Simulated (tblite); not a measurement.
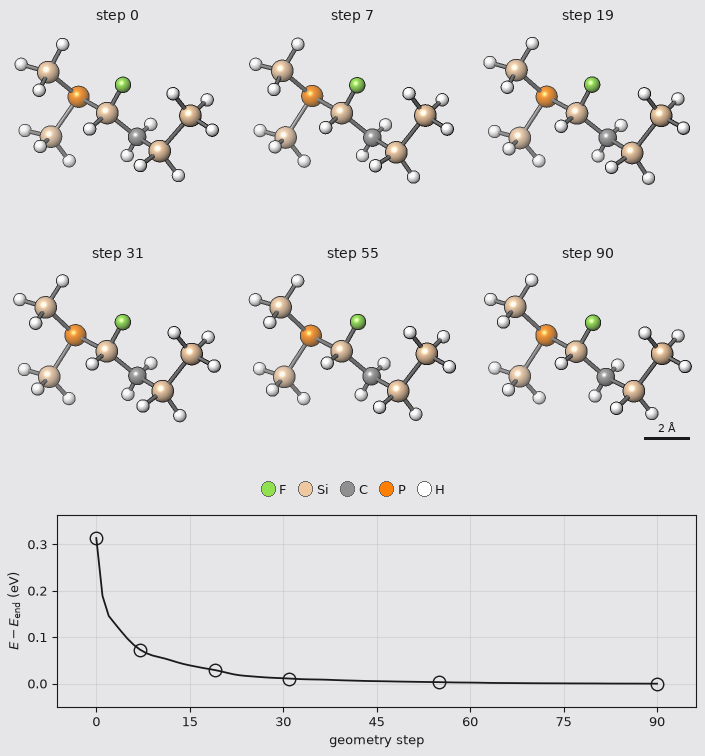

Frames of a relaxation of CH14FPSi5, marked on the history of the run. Style: ball-and-stick. Shown at a tilt.

Theory: GFN2-xTB geometry optimisation, gas phase in tblite 0.8.0. 

**Describe the path.**

The largest move after the best rigid fit is that of an H atom, 0.38 Å. Largest moves by element: H 0.38 Å, Si 0.21 Å, P 0.16 Å, C 0.15 Å, F 0.04 Å. Among the contacts that change: C–Si 1.831 → 1.908 Å, P–Si 2.183 → 2.223 Å, C–Si 1.846 → 1.886 Å, H–Si 1.503 → 1.472 Å. Among the angles between lasting bonds that change: Si–P–Si 95.5° → 102.7°, F–Si–H 108.3° → 101.5°, Si–C–Si 108.7° → 114.5°. Over 90 geometry steps the energy falls by 0.314 eV. Cost: 2.3 s on 1 thread of Arm Neoverse N1, on a shared host. From step 0 to 7: a Si atom moves most (0.10 Å), energy −0.240 eV. From step 7 to 19: an H atom moves most (0.13 Å), energy −0.044 eV. From step 19 to 31: an H atom moves most (0.13 Å), energy −0.018 eV. From step 31 to 55: H atoms move most (0.11 Å), energy −0.008 eV. From step 55 to 90: H atoms move most (0.10 Å), energy −0.003 eV.
